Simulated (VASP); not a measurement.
# States at the surface and inside: Tc(0001)

A slab of 8 layers with Tc(0001) faces, relaxed. Computed with PBE in VASP (a plane-wave cutoff of 320 eV and 15 × 15 × 1 k-points). The curves give the density of states an atom of a layer. Energies come in steps of 0.2 eV.

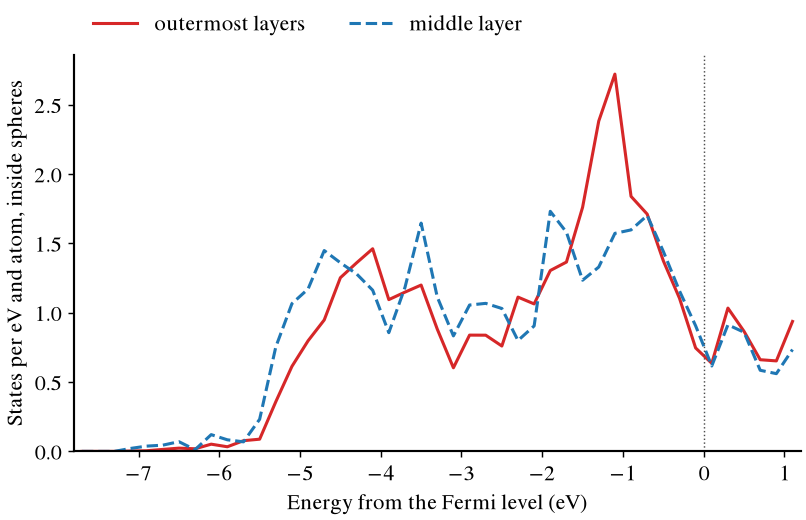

On average between −6 and −4 eV the outermost layers have 0.70 states per eV and atom, the middle layer 0.86.

The run (VASP, SCF, PBE, Tc, 8 atoms, k-mesh 15×15×1, cutoff 320 eV) took 88 s on 4 MPI ranks of AMD EPYC 7R43 (Zen 3), shared host.
